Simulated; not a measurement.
## CH₇GaO: nudged elastic band

- system: CH₇GaO
- method: RKS BLYP/def2-SVP

It belongs to a series of runs on one base structure; here: band between the two ends. Figures and captions count atoms from 1; the log counts them from 0 in places.

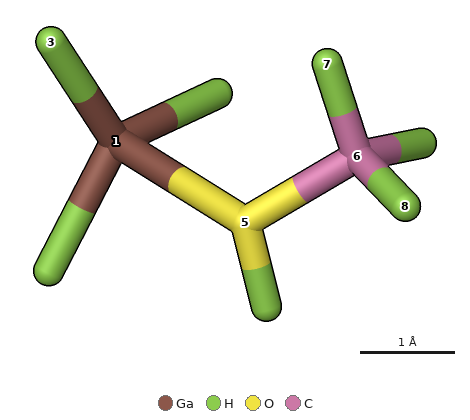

Fig. 1: The input geometry (stick view, seen at a tilt; atoms are numbered from 1 in the order of the input). Sticks mark near contacts.

The input:
```yaml
crystal:
  periodic: [false, false, false]
  atoms:
    - { symbol: Ga, position_ang: [0.110908, 0.056494, -0.022789] }
    - { symbol: H, position_ang: [-0.035115, 0.871432, 1.339368] }
    - { symbol: H, position_ang: [1.550953, -0.192346, -0.644802] }
    - { symbol: H, position_ang: [-1.159863, -0.022522, -0.986443] }
    - { symbol: O, position_ang: [-0.149261, -1.896677, 0.961366] }
    - { symbol: C, position_ang: [-0.490752, -3.070583, 0.187857] }
    - { symbol: H, position_ang: [0.286823, -3.170567, -0.592069] }
    - { symbol: H, position_ang: [-0.475305, -3.972725, 0.833503] }
    - { symbol: H, position_ang: [-1.482196, -2.967398, -0.302851] }
    - { symbol: H, position_ang: [-0.788093, -1.784309, 1.69426] }
basis:
  gaussian: { orbitals: def2-SVP }
hamiltonian:
  xc: blyp
neb:
  order_check: false
  images: 5
  f_tol: 0.05
  max_iterations: 60
  final_atoms:
    - { symbol: Ga, position_ang: [-0.11377914, -0.30421327, -1.12770488] }
    - { symbol: H, position_ang: [0.40795375, -0.98405992, 3.42082852] }
    - { symbol: H, position_ang: [0.53371747, 1.05834424, -0.70059013] }
    - { symbol: H, position_ang: [-0.74417507, -0.78919884, -2.49367821] }
    - { symbol: O, position_ang: [-0.11981677, -1.5223227, 0.22190353] }
    - { symbol: C, position_ang: [-0.62466437, -2.84933645, 0.1290584] }
    - { symbol: H, position_ang: [0.19291637, -3.58540652, 0.30450163] }
    - { symbol: H, position_ang: [-1.39905228, -3.01694956, 0.9119701] }
    - { symbol: H, position_ang: [-1.08475571, -3.08190026, -0.86127301] }
    - { symbol: H, position_ang: [0.31975476, -1.07415773, 2.66238405] }
  initial_path:
    images:
      - { positions_ang: [[0.110908, 0.056494, -0.022789], [-0.035115, 0.871432, 1.339368], [1.550953, -0.192346, -0.644802], [-1.159863, -0.022522, -0.986443], [-0.149261, -1.896677, 0.961366], [-0.490752, -3.070583, 0.187857], [0.286823, -3.170567, -0.592069], [-0.475305, -3.972725, 0.833503], [-1.482196, -2.967398, -0.302851], [-0.788093, -1.784309, 1.69426]] }
      - { positions_ang: [[0.03814798, 0.03740326, -0.04268454], [-0.07727029, 0.6149021, 1.50424982], [1.45746239, -0.1099514, -0.7075075], [-1.25354144, -0.06178396, -0.95734928], [-0.06599585, -1.90872954, 0.86993281], [-0.47841714, -3.0818882, 0.16096464], [0.28931461, -3.42168712, -0.34785998], [-0.76966921, -3.7840263, 0.78064358], [-1.2317646, -2.94498214, -0.51793297], [-0.54016744, -1.4884577, 1.72494342]] }
      - { positions_ang: [[-0.03461205, 0.01831252, -0.06258008], [-0.11942558, 0.3583722, 1.66913164], [1.36397177, -0.0275568, -0.770213], [-1.34721988, -0.10104591, -0.92825557], [0.0172693, -1.92078207, 0.77849963], [-0.46608229, -3.09319339, 0.13407228], [0.29180622, -3.67280724, -0.10365097], [-1.06403342, -3.59532761, 0.72778416], [-0.9813332, -2.92256629, -0.73301494], [-0.29224188, -1.19260641, 1.75562685]] }
      - { positions_ang: [[-0.10737207, -0.00077822, -0.08247562], [-0.16158087, 0.10184229, 1.83401347], [1.27048116, 0.0548378, -0.8329185], [-1.44089831, -0.14030787, -0.89916185], [0.10053445, -1.93283461, 0.68706644], [-0.45374743, -3.10449859, 0.10717991], [0.29429783, -3.92392736, 0.14055805], [-1.35839763, -3.40662891, 0.67492474], [-0.7309018, -2.90015043, -0.94809691], [-0.04431632, -0.89675511, 1.78631027]] }
      - { positions_ang: [[-0.10950776, -0.10192323, -0.43088537], [0.02826401, -0.26012511, 2.36295182], [1.02489326, 0.38933994, -0.78880904], [-1.20865723, -0.35660486, -1.43066731], [0.02708404, -1.79599731, 0.53201213], [-0.51071974, -3.01944454, 0.11447274], [0.26050401, -3.81108708, 0.19520591], [-1.37194918, -3.2767358, 0.75393986], [-0.8488531, -2.96073371, -0.91915561], [0.07704071, -0.95588931, 2.07833486]] }
      - { positions_ang: [[-0.11164345, -0.20306825, -0.77929513], [0.21810888, -0.62209251, 2.89189017], [0.77930536, 0.72384209, -0.74469959], [-0.97641615, -0.57290185, -1.96217276], [-0.04636637, -1.65916, 0.37695783], [-0.56769206, -2.93439049, 0.12176557], [0.22671019, -3.6982468, 0.24985377], [-1.38550073, -3.14684268, 0.83295498], [-0.96680441, -3.02131699, -0.89021431], [0.19839773, -1.01502352, 2.37035946]] }
      - { positions_ang: [[-0.11377914, -0.30421327, -1.12770488], [0.40795375, -0.98405992, 3.42082852], [0.53371747, 1.05834424, -0.70059013], [-0.74417507, -0.78919884, -2.49367821], [-0.11981677, -1.5223227, 0.22190353], [-0.62466437, -2.84933645, 0.1290584], [0.19291637, -3.58540652, 0.30450163], [-1.39905228, -3.01694956, 0.9119701], [-1.08475571, -3.08190026, -0.86127301], [0.31975476, -1.07415773, 2.66238405]] }
```

Launch command:
```bash
dft run input.yaml --threads 2 --pin off --max-ram 3072MiB --backend cpu --events-out ev --progress --plain --runs-dir out
```

The program's output:
```
Engine: dft, aarch64-unknown-linux-gnu
Functional definition: BLYP
  parameter beta = 0.0042
  parameter a = 0.04918
  parameter b = 0.132
  parameter c = 0.2533
  parameter d = 0.349
  exchange = b88_x(beta = beta)
  correlation = lyp_c(a = a, b = b, c = c, d = d)
1062 factors; their error is unknown
mean field evaluation 1: about -55560.4984 eV, gradient 5.7e1 eV
mean field evaluation 2: about -55549.3930 eV, gradient 9.7e1 eV
mean field evaluation 4: about -55566.7424 eV, gradient 5.9e0 eV
mean field evaluation 8: about -55566.8056 eV, gradient 7.2e-2 eV
mean field evaluation 16: about -55566.7638 eV, gradient 5.2e-5 eV
mean field -55566.76376604 eV, -2042.0409038967 hartree, gradient 5.2e-5 eV, S^2 0.000000; 0 other end points of the search recorded, 0 dependent functions left out
the calculation of the forces begins
reference -55566.76411074 eV, -2042.0409165642 hartree; 26, 26 occupied and 69, 69 virtual orbitals, 1062 factors
1062 factors; their error is unknown
mean field evaluation 32: about -55566.7198 eV, gradient 4.2e-5 eV
mean field -55566.71984716 eV, -2042.0392899075 hartree, gradient 4.2e-5 eV, S^2 0.000000; 0 other end points of the search recorded, 0 dependent functions left out
[... from here on the field's lines of each further geometry are left out, up to the last ...]
NEB iter   1: max|band force component| = 6.409e0 eV/Å  barrier→ = 2.2596 eV  barrier← = 2.2157 eV  Δτ_max = 0.2000 Å  (183 SCF iters)
NEB iter   2: max|band force component| = 3.213e0 eV/Å  barrier→ = 1.1329 eV  barrier← = 1.0890 eV  Δτ_max = 0.2000 Å  (153 SCF iters)
NEB iter   3: max|band force component| = 1.595e0 eV/Å  barrier→ = 0.7702 eV  barrier← = 0.7262 eV  Δτ_max = 0.1997 Å  (152 SCF iters)
NEB iter   4: max|band force component| = 8.733e-1 eV/Å  barrier→ = 0.4353 eV  barrier← = 0.3914 eV  Δτ_max = 0.2000 Å  (144 SCF iters)
NEB iter   5: max|band force component| = 1.530e0 eV/Å  barrier→ = 0.4049 eV  barrier← = 0.3609 eV  Δτ_max = 0.0999 Å  (147 SCF iters)
NEB iter   6: max|band force component| = 5.107e-1 eV/Å  barrier→ = 0.4188 eV  barrier← = 0.3749 eV  Δτ_max = 0.1993 Å  (141 SCF iters)
NEB iter   7: max|band force component| = 4.813e-1 eV/Å  barrier→ = 0.4934 eV  barrier← = 0.4495 eV  CI = image 3  Δτ_max = 0.1793 Å  (138 SCF iters)
NEB iter   8: max|band force component| = 4.985e-1 eV/Å  barrier→ = 0.5108 eV  barrier← = 0.4669 eV  CI = image 3  Δτ_max = 0.2000 Å  (141 SCF iters)
NEB iter   9: max|band force component| = 8.997e-1 eV/Å  barrier→ = 0.5814 eV  barrier← = 0.5374 eV  CI = image 3  Δτ_max = 0.1000 Å  (139 SCF iters)
NEB iter  10: max|band force component| = 6.700e-1 eV/Å  barrier→ = 0.6494 eV  barrier← = 0.6055 eV  CI = image 3  Δτ_max = 0.1989 Å  (140 SCF iters)
NEB iter  11: max|band force component| = 1.067e0 eV/Å  barrier→ = 0.8530 eV  barrier← = 0.8091 eV  CI = image 3  Δτ_max = 0.1008 Å  (155 SCF iters)
NEB iter  12: max|band force component| = 5.937e-1 eV/Å  barrier→ = 0.9121 eV  barrier← = 0.8682 eV  CI = image 3  Δτ_max = 0.1965 Å  (138 SCF iters)
NEB iter  13: max|band force component| = 6.346e-1 eV/Å  barrier→ = 0.9740 eV  barrier← = 0.9301 eV  CI = image 3  Δτ_max = 0.1018 Å  (138 SCF iters)
NEB iter  14: max|band force component| = 2.462e-1 eV/Å  barrier→ = 0.9374 eV  barrier← = 0.8935 eV  CI = image 3  Δτ_max = 0.0721 Å  (138 SCF iters)
NEB iter  15: max|band force component| = 1.645e-1 eV/Å  barrier→ = 0.9254 eV  barrier← = 0.8815 eV  CI = image 3  Δτ_max = 0.0690 Å  (140 SCF iters)
NEB iter  16: max|band force component| = 1.343e-1 eV/Å  barrier→ = 0.9224 eV  barrier← = 0.8785 eV  CI = image 3  Δτ_max = 0.2000 Å  (140 SCF iters)
NEB iter  17: max|band force component| = 9.962e-1 eV/Å  barrier→ = 0.9170 eV  barrier← = 0.8731 eV  CI = image 3  Δτ_max = 0.1027 Å  (156 SCF iters)
NEB iter  18: max|band force component| = 4.491e-1 eV/Å  barrier→ = 0.9118 eV  barrier← = 0.8679 eV  CI = image 3  Δτ_max = 0.1436 Å  (141 SCF iters)
NEB iter  19: max|band force component| = 6.468e-1 eV/Å  barrier→ = 0.9057 eV  barrier← = 0.8618 eV  CI = image 3  Δτ_max = 0.0722 Å  (139 SCF iters)
NEB iter  20: max|band force component| = 3.847e-2 eV/Å  barrier→ = 0.9032 eV  barrier← = 0.8592 eV  CI = image 3  Δτ_max = 0.0553 Å  (142 SCF iters)
NEB iter  21: max|band force component| = 8.403e-2 eV/Å  barrier→ = 0.9019 eV  barrier← = 0.8580 eV  CI = image 3  Δτ_max = 0.0517 Å  (28 SCF iters)
the calculation of the forces begins
reference -55566.66848851 eV, -2042.0374025122 hartree; 26, 26 occupied and 69, 69 virtual orbitals, 1062 factors
1062 factors; their error is unknown
mean field -55565.86236994 eV, -2042.0077782009 hartree, gradient 9.9e-6 eV, S^2 0.000000; 1 other end points of the search recorded, 0 dependent functions left out
the calculation of the forces begins
reference -55565.86270846 eV, -2042.0077906413 hartree; 26, 26 occupied and 69, 69 virtual orbitals, 1062 factors
NEB iter  22: max|band force component| = 1.995e-2 eV/Å  barrier→ = 0.9014 eV  barrier← = 0.8575 eV  CI = image 3  Δτ_max = 0.0000 Å  (274 SCF iters)
```

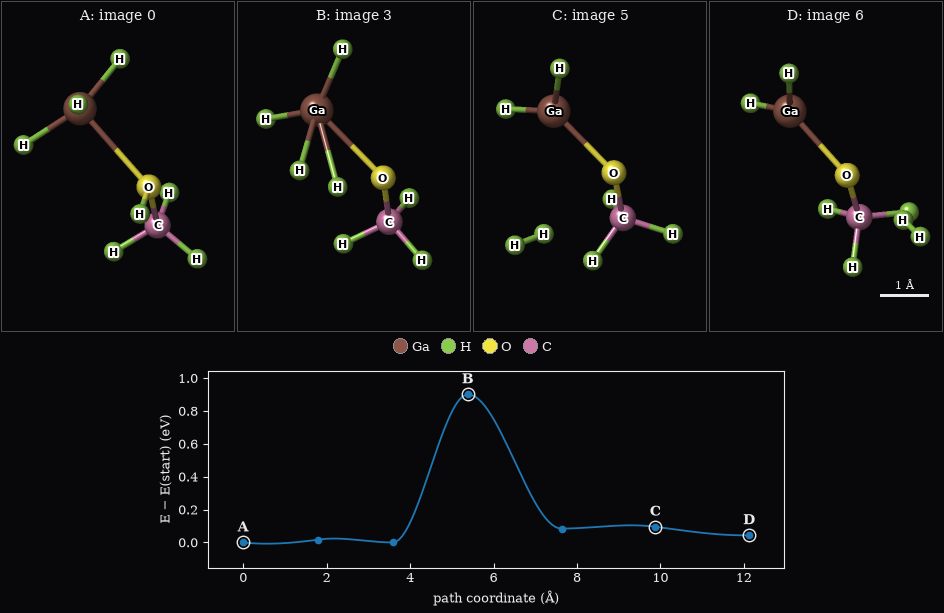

Fig. 2: Images of the last band (counted from 0; ball-and-stick, seen at a tilt) above the energy along the path; the line is a cubic interpolation that uses the forces. The highest image is number 3, 0.901 eV above the start and 0.857 eV above the end (the climbing image); the end lies 0.044 eV above the start. The path is 12.13 Å long. The band converged in 22 iterations.

```
Total energy: -55565.86270846 eV, -2042.0077906413 hartree
Atom 0 at    -0.130891    -0.113001    -0.187120 Å, force     0.000959     0.003322    -0.000438 eV/Å
Atom 1 at    -0.148329    -0.212315     1.684400 Å, force    -0.001805    -0.001119    -0.002418 eV/Å
Atom 2 at     1.132260     0.715804    -0.612251 Å, force    -0.000703     0.000962     0.000327 eV/Å
Atom 3 at    -1.630537    -0.043595    -0.663666 Å, force     0.000811    -0.002248    -0.001530 eV/Å
Atom 4 at     0.396359    -1.958360     0.387114 Å, force    -0.003287    -0.006561     0.004520 eV/Å
Atom 5 at    -0.421921    -3.107113     0.164436 Å, force     0.007902     0.012333     0.001792 eV/Å
Atom 6 at    -0.024284    -3.964258     0.749299 Å, force    -0.001429    -0.003459    -0.002340 eV/Å
Atom 7 at    -1.485432    -2.946837     0.461747 Å, force    -0.000558    -0.002808     0.000967 eV/Å
Atom 8 at    -0.409480    -3.391747    -0.911410 Å, force    -0.004431    -0.000391    -0.000197 eV/Å
Atom 9 at     0.090354    -1.127779     1.394851 Å, force     0.002542    -0.000031    -0.000683 eV/Å
Dipole moment:    -0.185343    -0.166200    -0.056492 e Å
this run last wrote the band of iteration 22 to [file]; this run last wrote the band within `neb.f_tol` of iteration 20 to [file]
```

The last band as extended XYZ (Å, eV, eV/Å):
```
10
Properties=species:S:1:pos:R:3:forces:R:3 image=0 energy=-55566.76377
Ga    0.1109    0.0565   -0.0228    0.0030   0.0103   0.0030
H    -0.0351    0.8714    1.3394    0.0015  -0.0028  -0.0070
H     1.5510   -0.1923   -0.6448   -0.0069  -0.0001   0.0022
H    -1.1599   -0.0225   -0.9864    0.0039  -0.0025   0.0034
O    -0.1493   -1.8967    0.9614   -0.0256   0.0115   0.0248
C    -0.4908   -3.0706    0.1879   -0.0030  -0.0133  -0.0172
H     0.2868   -3.1706   -0.5921   -0.0169  -0.0004   0.0207
H    -0.4753   -3.9727    0.8335   -0.0010   0.0039  -0.0138
H    -1.4822   -2.9674   -0.3029    0.0212  -0.0009   0.0136
H    -0.7881   -1.7843    1.6943    0.0237  -0.0058  -0.0298
10
Properties=species:S:1:pos:R:3:forces:R:3 image=1 energy=-55566.74608
Ga   -0.0704    0.1182   -0.0140    0.0117   0.0005  -0.0059
H     0.0488    0.8628    1.3890    0.0007   0.0014   0.0028
H     1.2735   -0.2128   -0.8066    0.0015  -0.0059   0.0023
H    -1.4308    0.1905   -0.8328    0.0045   0.0098  -0.0042
O    -0.4300   -1.8453    0.9003   -0.0120  -0.0046   0.0102
C    -0.4928   -3.0916    0.1723    0.0039   0.0070   0.0153
H     0.4976   -3.5901    0.1223    0.0092   0.0108  -0.0165
H    -1.2362   -3.7729    0.6360    0.0169  -0.0148   0.0085
H    -0.8221   -2.8444   -0.8532   -0.0145   0.0006   0.0082
H     0.0305   -1.9638    1.7541   -0.0219  -0.0048  -0.0206
10
Properties=species:S:1:pos:R:3:forces:R:3 image=2 energy=-55566.76322
Ga   -0.1459    0.1097    0.0618    0.0027  -0.0014   0.0058
H     0.1528    0.7452    1.4934    0.0003   0.0033  -0.0024
H     0.9689    0.1548   -1.0668   -0.0004  -0.0010  -0.0035
H    -1.6708   -0.0673   -0.3736   -0.0028   0.0015  -0.0003
O     0.1846   -1.9485    0.7807   -0.0037  -0.0075  -0.0027
C    -0.4129   -3.0796    0.1045    0.0018   0.0046  -0.0040
H    -0.0565   -4.0287    0.5543    0.0023  -0.0011   0.0009
H    -1.5218   -3.0363    0.1316   -0.0013  -0.0001  -0.0022
H    -0.0778   -3.0313   -0.9474    0.0009   0.0003   0.0008
H    -0.0526   -1.9671    1.7290    0.0001   0.0014   0.0077
10
Properties=species:S:1:pos:R:3:forces:R:3 image=3 energy=-55565.86237
Ga   -0.1309   -0.1130   -0.1871    0.0010   0.0033  -0.0004
H    -0.1483   -0.2123    1.6844   -0.0018  -0.0011  -0.0024
H     1.1323    0.7158   -0.6123   -0.0007   0.0010   0.0003
H    -1.6305   -0.0436   -0.6637    0.0008  -0.0022  -0.0015
O     0.3964   -1.9584    0.3871   -0.0033  -0.0066   0.0045
C    -0.4219   -3.1071    0.1644    0.0079   0.0123   0.0018
H    -0.0243   -3.9643    0.7493   -0.0014  -0.0035  -0.0023
H    -1.4854   -2.9468    0.4617   -0.0006  -0.0028   0.0010
H    -0.4095   -3.3917   -0.9114   -0.0044  -0.0004  -0.0002
H     0.0904   -1.1278    1.3949    0.0025   0.0000  -0.0007
10
Properties=species:S:1:pos:R:3:forces:R:3 image=4 energy=-55566.67906
Ga   -0.0797   -0.3988   -0.4994   -0.0013   0.0007  -0.0011
H    -0.1353    0.2117    2.6684    0.0004   0.0015  -0.0002
H     1.1693    0.5362   -0.6659   -0.0016  -0.0018   0.0036
H    -1.6275   -0.0800   -0.4600    0.0043  -0.0006   0.0006
O     0.3932   -2.1448   -0.3655   -0.0085  -0.0061  -0.0018
C    -0.5006   -3.2388   -0.2214    0.0067   0.0015  -0.0050
H    -0.2926   -3.7858    0.7267    0.0016   0.0034   0.0023
H    -1.5767   -2.9416   -0.2098   -0.0005   0.0005   0.0012
H    -0.3601   -3.9618   -1.0571   -0.0005   0.0005  -0.0001
H     0.3781   -0.3456    2.5513   -0.0006   0.0004   0.0004
10
Properties=species:S:1:pos:R:3:forces:R:3 image=5 energy=-55566.66814
Ga   -0.0131   -0.3462   -0.7882   -0.0058  -0.0052  -0.0079
H    -0.2179   -0.2390    2.9352    0.0034  -0.0054   0.0018
H     1.1896    0.6562   -0.6830   -0.0090   0.0007   0.0062
H    -1.4500   -0.1870   -1.4286    0.0167  -0.0033  -0.0220
O     0.3823   -1.9518   -0.0339    0.0036   0.0150  -0.0001
C    -0.4707   -3.0894    0.0011   -0.0085  -0.0095   0.0064
H     0.1500   -4.0085    0.0861    0.0084  -0.0005  -0.0092
H    -1.1510   -3.0659    0.8836    0.0078  -0.0009   0.0205
H    -1.1069   -3.1978   -0.9084   -0.0129   0.0176   0.0028
H     0.0557   -0.7197    2.4034   -0.0034  -0.0084   0.0015
10
Properties=species:S:1:pos:R:3:forces:R:3 image=6 energy=-55566.71985
Ga   -0.1138   -0.3042   -1.1277   -0.0031  -0.0135  -0.0094
H     0.4080   -0.9841    3.4208    0.0000  -0.0010  -0.0097
H     0.5337    1.0583   -0.7006   -0.0010   0.0032   0.0022
H    -0.7442   -0.7892   -2.4937    0.0043   0.0038   0.0124
O    -0.1198   -1.5223    0.2219    0.0004   0.0015  -0.0089
C    -0.6247   -2.8493    0.1291   -0.0166  -0.0089   0.0000
H     0.1929   -3.5854    0.3045   -0.0125   0.0086   0.0015
H    -1.3991   -3.0170    0.9120    0.0169  -0.0036  -0.0167
H    -1.0848   -3.0819   -0.8613    0.0109   0.0090   0.0194
H     0.3198   -1.0742    2.6624    0.0008   0.0009   0.0091
```

Summary:

- outcome: converged
- highest image above the start: 0.901 eV
- highest image above the end: 0.858 eV
- hardware: 2 threads of Arm Neoverse V1, 24 GiB of memory available, shared host
- wall time: 3 min (CPU time 5.7 min)
- peak memory: 0.14 GiB

Whether the highest image is a saddle point, and of what order, was not checked.
